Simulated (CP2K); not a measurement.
# CH8Si2 (SMILES [SiH3]C[SiH3]): PM6

What is the energy change on altering one bond length of CH8Si2 at PM6? 

The results are computed with CP2K 2026.2.

7 further runs of the same task are left out: 2 that didn't finish, 5 set aside as unsound or not needed.

**1. The structure to begin with**

The species is CH8Si2 (11 atoms), meant as a singlet with charge 0. SMILES: `[SiH3]C[SiH3]`. The shape is that of a PBE0-D4/def2-TZVP optimisation.

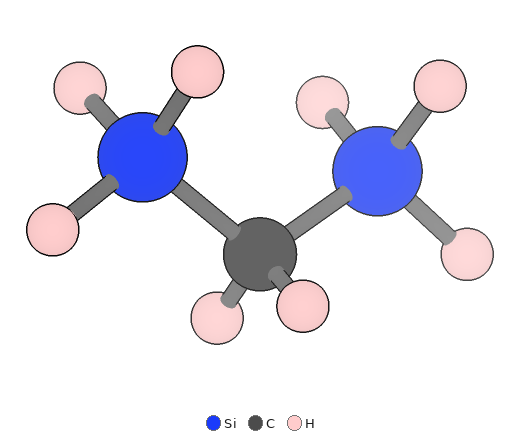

The structure, seen from a chosen angle (silicon blue, carbon dark grey, hydrogen pink).

**2. A single-point energy at PM6**

The input, molecule.inp:

```
&GLOBAL
    PROJECT_NAME molecule
    RUN_TYPE ENERGY
    PRINT_LEVEL MEDIUM
&END GLOBAL

&FORCE_EVAL
    METHOD QUICKSTEP
    &DFT
        CHARGE 0
        MULTIPLICITY 1
        &QS
            METHOD PM6
            EPS_DEFAULT 1.0E-10
            &SE
                &COULOMB
                    CUTOFF [angstrom] 50
                    RC_RANGE [angstrom] 0
                &END COULOMB
                &EXCHANGE
                    CUTOFF [angstrom] 50
                    RC_RANGE [angstrom] 0
                &END EXCHANGE
            &END SE
        &END QS
        &POISSON
            PERIODIC NONE
            POISSON_SOLVER ANALYTIC
        &END POISSON
        &SCF
            SCF_GUESS ATOMIC
            EPS_SCF 1.0E-07
            MAX_SCF 30
            &OT ON
                MINIMIZER CG
                PRECONDITIONER FULL_ALL
            &END OT
            &OUTER_SCF
                EPS_SCF 1.0E-07
                MAX_SCF 8
            &END OUTER_SCF
        &END SCF
        &PRINT
            &MOMENTS
                PERIODIC F
                REFERENCE COM
                MAX_MOMENT 1
            &END MOMENTS
            &MO_CUBES
                NLUMO 3
                NHOMO -1
                WRITE_CUBE F
            &END MO_CUBES
            &HIRSHFELD OFF
            &END HIRSHFELD
        &END PRINT
    &END DFT
    &SUBSYS
        &CELL
            ABC [angstrom] 16.7 16.1 15.4
            PERIODIC NONE
        &END CELL
        &COORD
            Si     7.267890     9.044950     7.059095
            C      8.140530     7.388790     7.038165
            Si     9.762050     7.357890     7.973345
            H      5.991070     8.987030     6.297265
            H      8.133360    10.089150     6.448195
            H      6.963080     9.447040     8.458375
            H      7.472770     6.632610     7.464485
            H      8.327430     7.101400     5.997985
            H      9.537520     7.705860     9.402015
            H     10.708930     8.346950     7.392155
            H     10.390930     6.010850     7.910215
        &END COORD
    &END SUBSYS
&END FORCE_EVAL
```

Run with:

```sh
$ OMP_NUM_THREADS=1 cp2k.psmp -i molecule.inp > molecule.out 2>&1
```

Log:

```text
CP2K| version string:                                       CP2K version 2026.2
[...]
 GLOBAL| Method name                                                        CP2K
[...]
 GLOBAL| Run type                                                         ENERGY
[...]
                             - Atoms:                                         11
[...]
                             - Spherical basis functions:                     30
[...]
 Number of electrons:                                                         20
[...]
     1 OT CG       0.15E+00    0.0     0.25544787        -9.8546425047 -9.85E+00
[...]
     8 OT CG       0.41E+00    0.0     0.00000002       -13.8743373420 -6.36E-13
  *** SCF run converged in     8 steps ***
  Core-core repulsion energy [eV]:                            877.41454138387576
  Core Hamiltonian energy [eV]:                              -563.68603196174672
  Two-electron integral energy [eV]:                        -1382.53685717896246
  Electronic energy [eV]:                                   -1254.95446055122784
  Total energy [eV]:                                         -377.53991916735220
  Atomic reference energy [eV]:                               376.91959099913646
  Heat of formation [kcal/mol]:                               -14.30510852800452
[...]
 SE_DIPOLE| Moment [Debye]          0.30101307       0.65339307       0.38430273
 SE_DIPOLE| Derivative [a.u.]       0.00000000       0.00000000       0.00000000
 *** WARNING in qs_scf_post_se.F:140 :: Printing of MO cube files not ***
 *** implemented for Semi-Empirical method.                           ***
 ENERGY| Total FORCE_EVAL ( QS ) energy [hartree]            -13.874337341957268
[...]
```

Wall time 0.63 s (1 thread of Arm Neoverse V2, shared host).

**3. The distorted shape**

The input, gas.inp:

```
&GLOBAL
  PROJECT_NAME gas
  RUN_TYPE ENERGY
  PRINT_LEVEL MEDIUM
&END
&FORCE_EVAL
  METHOD Quickstep
  &DFT
    &QS
      METHOD PM6
      EPS_DEFAULT 1.0E-10
      &SE
        &COULOMB
          CUTOFF [angstrom] 50
          RC_RANGE [angstrom] 0
        &END
        &EXCHANGE
          CUTOFF [angstrom] 50
          RC_RANGE [angstrom] 0
        &END
      &END
    &END
    &POISSON
      PERIODIC NONE
      POISSON_SOLVER ANALYTIC
    &END
    &SCF
      SCF_GUESS ATOMIC
      EPS_SCF 1.0E-07
      MAX_SCF 30
      &OT
        MINIMIZER CG
        PRECONDITIONER FULL_ALL
      &END
      &OUTER_SCF
        EPS_SCF 1.0E-07
        MAX_SCF 8
      &END
    &END
    &PRINT
      &MOMENTS
        PERIODIC F
        REFERENCE COM
        MAX_MOMENT 1
      &END
      &MO_CUBES
        NLUMO 3
        NHOMO -1
        WRITE_CUBE F
      &END
      &HIRSHFELD OFF
      &END
    &END
  &END
  &SUBSYS
    &CELL
      ABC 16.7 16.1 16.1
      PERIODIC NONE
    &END
    &COORD
      Si     7.267890     9.044950     7.041364
      C      8.140530     7.388790     7.020434
      Si     9.762050     7.357890     7.955614
      H      5.991070     8.987030     6.279534
      H      8.133360    10.089150     6.430464
      H      6.597315     9.929538    10.119746
      H      7.472770     6.632610     7.446754
      H      8.327430     7.101400     5.980254
      H      9.537520     7.705860     9.384284
      H     10.708930     8.346950     7.374424
      H     10.390930     6.010850     7.892484
    &END
  &END
&END
```

Run with:

```sh
$ OMP_NUM_THREADS=1 cp2k.psmp -i gas.inp -o gas.out
```

Log:

```text
CP2K| version string:                                       CP2K version 2026.2
[...]
 GLOBAL| Method name                                                        CP2K
[...]
 GLOBAL| Run type                                                         ENERGY
[...]
 GENERATE| WARNING:: No connections detected for Hydrogen - Atom Nr:         6 !
 GENERATE|  Preliminary Number of Bonds generated:                             0
 GENERATE|  Achieved consistency in connectivity generation.
[...]
                             - Atoms:                                         11
[...]
                             - Spherical basis functions:                     30
[...]
 Number of electrons:                                                         20
[...]
     1 OT CG       0.15E+00    0.0     0.24526150       -10.0047946693 -1.00E+01
[...]
     8 OT CG       0.41E+00    0.0     0.00000005       -13.6625120194 -2.38E-12
  *** SCF run converged in     8 steps ***
  Core-core repulsion energy [eV]:                            848.15065008529302
  Core Hamiltonian energy [eV]:                              -556.95091675503556
  Two-electron integral energy [eV]:                        -1325.95118467181601
  Electronic energy [eV]:                                   -1219.92650909094345
  Total energy [eV]:                                         -371.77585900565049
  Atomic reference energy [eV]:                               376.91959099913646
  Heat of formation [kcal/mol]:                               118.61728706827746
[...]
 SE_DIPOLE| Moment [Debye]          0.37391767       0.51795733      -0.09960114
 SE_DIPOLE| Derivative [a.u.]       0.00000000       0.00000000       0.00000000
 *** WARNING in qs_scf_post_se.F:140 :: Printing of MO cube files not ***
 *** implemented for Semi-Empirical method.                           ***
 ENERGY| Total FORCE_EVAL ( QS ) energy [hartree]            -13.662512019434654
[...]
```

Run time: 0.57 s. Hardware: 1 thread of Arm Neoverse V2, shared host.

**4. Results**

Level: PM6.

| quantity | value |
| --- | --- |
| first shape: total energy | -13.87434 Eh |
| first shape: dipole moment | 0.82 D |
| first shape: heat of formation | -14.3 kcal/mol |
| distorted shape: total energy | -13.66251 Eh |
| distorted shape: dipole moment | 0.65 D |
| distorted shape: heat of formation | 118.6 kcal/mol |
| energy change with the Si1–H6 bond stretched from 1.487 to 3.272 Å | 5.764 eV |

What this shows: One bond (distorted shape) is far stretched, which a spin-restricted single reference describes badly. With the Si1–H6 bond stretched from 1.487 to 3.272 Å the energy rises by 5.76 eV (133 kcal/mol). The first shape isn't relaxed at this level, so the change isn't measured from a minimum. A restricted reference can't describe the breaking bond well at this length.
